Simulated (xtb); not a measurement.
# C2H8BNO (SMILES COCBN): GFN1-xTB

What is the vertical ionisation energy of C2H8BNO at GFN1-xTB? 

Program for the calculation: xtb 6.7.1.

19 further runs of the same task are left out: 19 set aside as unsound or not needed.

### Step 1. The system as given

C2H8BNO has 13 atoms, charge 0, and is taken as a singlet. As SMILES, `COCBN`. The shape is that of a GFN2-xTB optimisation. This is one conformer, not always the lowest.

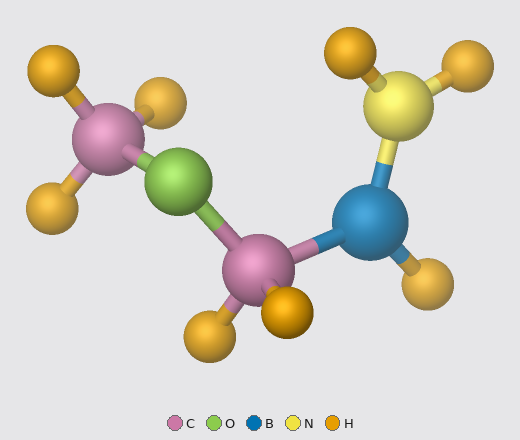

Viewed from a chosen angle; carbon pink, oxygen green, boron blue, nitrogen yellow, hydrogen amber.

### Step 2. Energy and gradient at GFN1-xTB

input.xyz reads:

```xyz
13
start
C     -0.74079000    -0.05047000     1.59180000
O      0.54550000     0.25361000     1.13322000
C      0.96361000    -0.59295000     0.05475000
B      0.32593000    -0.23293000    -1.36746000
N     -0.21165000     1.02250000    -1.53029000
H     -0.78411000    -1.06676000     2.00791000
H     -1.48895000     0.02387000     0.79228000
H     -0.97423000     0.66716000     2.37721000
H      0.79749000    -1.64160000     0.34311000
H      2.04969000    -0.45776000     0.00634000
H      0.33761000    -0.99873000    -2.25334000
H     -0.20497000     1.69301000    -0.77662000
H     -0.61511000     1.38104000    -2.37890000
```

Run with:

```sh
$ xtb input.xyz --gfn 1 --grad --parallel 1 > run.log 2> xtb.err
```

What it wrote:

```text
* xtb version 6.7.1
[...]
          :  # basis functions                  36          :
[...]
          :  # electrons                        30          :
[...]
          :  Hamiltonian                  GFN1-xTB          :
[...]
          :  net charge                          0          :
          :  unpaired electrons                  0          :
[...]
   *** convergence criteria satisfied after 9 iterations ***
[...]
         ::                     SUMMARY                     ::
         :::::::::::::::::::::::::::::::::::::::::::::::::::::
         :: total energy             -17.877351693871 Eh    ::
         :: gradient norm              0.023700936923 Eh/a0 ::
         :: HOMO-LUMO gap              5.572478516300 eV    ::
         ::.................................................::
         :: SCC energy               -18.062302541509 Eh    ::
         :: -> electrostatic           0.052650700844 Eh    ::
         :: repulsion energy           0.188749006091 Eh    ::
         :: dispersion energy         -0.003798158453 Eh    ::
         :: halogen bond corr.         0.000000000000 Eh    ::
         :: add. restraining           0.000000000000 Eh    ::
         :: total charge               0.000000000000 e     ::
         :::::::::::::::::::::::::::::::::::::::::::::::::::::
[...]
        15        2.0000           -0.4122254             -11.2172 (HOMO)
        16                         -0.2074406              -5.6447 (LUMO)
[...]
     #   Z sym  total        # sym  WBO       # sym  WBO       # sym  WBO
 ---------------------------------------------------------------------------
     1   6 C    3.931 --     8 H    0.983     7 H    0.980     6 H    0.979
                             2 O    0.968
     2   8 O    2.010 --     1 C    0.968     3 C    0.927
     3   6 C    3.886 --     4 B    0.985     9 H    0.967    10 H    0.957
                             2 O    0.927
     4   5 B    3.425 --     5 N    1.419     3 C    0.985    11 H    0.954
     5   7 N    3.310 --     4 B    1.419    13 H    0.932    12 H    0.925
     6   1 H    1.012 --     1 C    0.979
     7   1 H    1.016 --     1 C    0.980
     8   1 H    1.019 --     1 C    0.983
     9   1 H    1.010 --     3 C    0.967
    10   1 H    1.018 --     3 C    0.957
    11   1 H    0.988 --     4 B    0.954
[...]
          | TOTAL ENERGY              -17.877351693871 Eh   |
          | GRADIENT NORM               0.023700936923 Eh/α |
          | HOMO-LUMO GAP               5.572478516300 eV   |
           -------------------------------------------------
[...]
```

Standard error:

```text
normal termination of xtb
```

It took 0.038 s on 1 thread of AMD EPYC 9R45 (Zen 5), shared host.

### Step 3. The doublet cation

struc.tmol reads:

```
$coord
     -1.399890215862     -0.095374477510      3.008066045179  c
      1.030845600983      0.479253442466      2.141475438948  o
      1.820958990951     -1.120513105597      0.103462505323  c
      0.615918435799     -0.440173906209     -2.584124886381  b
     -0.399960534277      1.932244962430     -2.891828991254  n
     -1.481753151580     -2.015884240706      3.794399982897  h
     -2.813707713262      0.045107762595      1.497192214019  h
     -1.841027882394      1.260749681305      4.492275840722  h
      1.507037687128     -3.102174406186      0.648383930620  h
      3.873352740384     -0.865041030809      0.011980863630  h
      0.637990436935     -1.887326172447     -4.258195465664  h
     -0.387337163765      3.199325226253     -1.467599102907  h
     -1.162389436519      2.609787367153     -4.495469477872  h
$end
```

Run with:

```sh
$ xtb struc.tmol --gfn 1 --json --chrg 1 --uhf 1 --grad > xtb.out 2> xtb.err
```

What it wrote:

```text
* xtb version 6.7.1
[...]
          :  # basis functions                  36          :
[...]
          :  # electrons                        29          :
[...]
          :  Hamiltonian                  GFN1-xTB          :
[...]
          :  net charge                          1          :
          :  unpaired electrons                  1          :
[...]
   *** convergence criteria satisfied after 16 iterations ***
[...]
         ::                     SUMMARY                     ::
         :::::::::::::::::::::::::::::::::::::::::::::::::::::
         :: total energy             -17.344690748636 Eh    ::
         :: gradient norm              0.083327050262 Eh/a0 ::
         :: HOMO-LUMO gap              5.873478995746 eV    ::
         ::.................................................::
         :: SCC energy               -17.529641596269 Eh    ::
         :: -> electrostatic           0.135991951160 Eh    ::
         :: repulsion energy           0.188749006086 Eh    ::
         :: dispersion energy         -0.003798158453 Eh    ::
         :: halogen bond corr.         0.000000000000 Eh    ::
         :: add. restraining           0.000000000000 Eh    ::
         :: total charge               1.000000000000 e     ::
         :::::::::::::::::::::::::::::::::::::::::::::::::::::
[...]
        15        1.0055           -0.6498872             -17.6843 (HOMO)
        16                         -0.4340408             -11.8109 (LUMO)
[...]
     #   Z sym  total        # sym  WBO       # sym  WBO       # sym  WBO
 ---------------------------------------------------------------------------
     1   6 c    3.875 --     2 o    0.982     8 h    0.972     6 h    0.921
                             7 h    0.910
     2   8 o    2.271 --     3 c    1.064     1 c    0.982
     3   6 c    3.835 --     2 o    1.064     9 h    0.943    10 h    0.920
                             4 b    0.770
     4   5 b    3.328 --     5 n    1.500    11 h    0.862     3 c    0.770
     5   7 n    3.384 --     4 b    1.500    12 h    0.903    13 h    0.884
     6   1 h    0.994 --     1 c    0.921
     7   1 h    0.999 --     1 c    0.910
     8   1 h    1.000 --     1 c    0.972
     9   1 h    0.999 --     3 c    0.943
    10   1 h    0.996 --     3 c    0.920
    11   1 h    0.986 --     4 b    0.862
[...]
          | TOTAL ENERGY              -17.344690748636 Eh   |
          | GRADIENT NORM               0.083327050262 Eh/α |
          | HOMO-LUMO GAP               5.873478995746 eV   |
           -------------------------------------------------
[...]
```

Standard error:

```text
normal termination of xtb
```

Wall time 0.038 s (1 thread of AMD EPYC 9R45 (Zen 5), shared host).

### Step 4. Summary of results

At GFN1-xTB:

```
                                          quantity         value
                     singlet C2H8BNO: total energy  -17.87735 Eh
                    singlet C2H8BNO: dipole moment        2.17 D
                      singlet C2H8BNO: HOMO energy     -11.22 eV
                      singlet C2H8BNO: LUMO energy      -5.64 eV
                    singlet C2H8BNO: HOMO–LUMO gap       5.57 eV
                singlet C2H8BNO: dispersion energy  -9.97 kJ/mol
         singlet C2H8BNO: largest force on an atom    0.722 eV/Å
                      doublet cation: total energy  -17.34469 Eh
       doublet cation: HOMO energy (partly filled)     -17.68 eV
                       doublet cation: LUMO energy     -11.81 eV
                 doublet cation: dispersion energy  -9.97 kJ/mol
          doublet cation: largest force on an atom    2.763 eV/Å
vertical ionisation energy (to the doublet cation)     14.494 eV
```

In words: Removing an electron at fixed nuclei costs 14.49 eV (334 kcal/mol). The largest force (singlet C2H8BNO) is 0.72 eV/Å: the shape isn't a stationary point for this species at this level. xTB total energies overstate such differences by several eV unless an empirical shift is taken off; none is applied here. Mulliken charges (singlet C2H8BNO) run from -0.47 on O2 to +0.23 on B4.
